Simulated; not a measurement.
# Layer-resolved density of states of 1T-SiSe₂ under Y₂C(OH)₂ MXene

The density of states of 1T-SiSe₂ under Y₂C(OH)₂ MXene, projected onto the atoms of each layer (PBE-D3(BJ), 18 × 18 k-points in the plane). Symbols along the top name the layers, the dashed line is the Fermi level. The brightest or darkest 1 % of values share one colour.

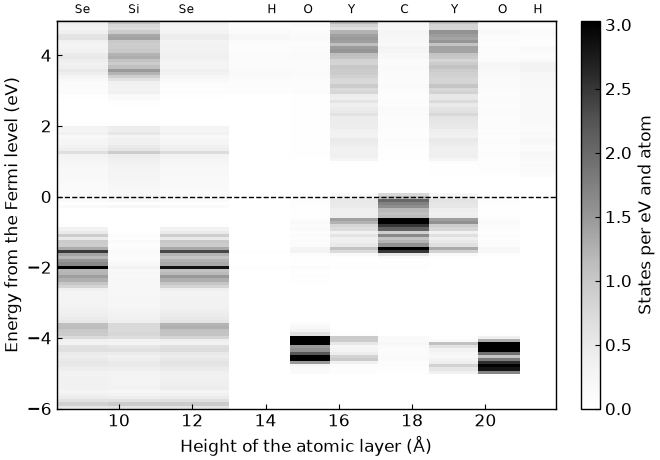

Within 1 eV of the Fermi level the C layer at 17.8 Å has the most states, 1.12 per eV and atom, and the H layer at 14.2 Å the fewest, 0.00. Both sheets share one cell in the plane, so at least one of them is strained.

Unless a measurement is named, the values are calculated.

Measured cost: 43 s on 4 threads of Intel Xeon Platinum 8488C (Sapphire Rapids), shared host (SCF, bands and DOS, PBE-D3(BJ), Y2SiH2CSe2O2, 10 atoms, k-mesh 18×18×1, cutoff 420 eV).
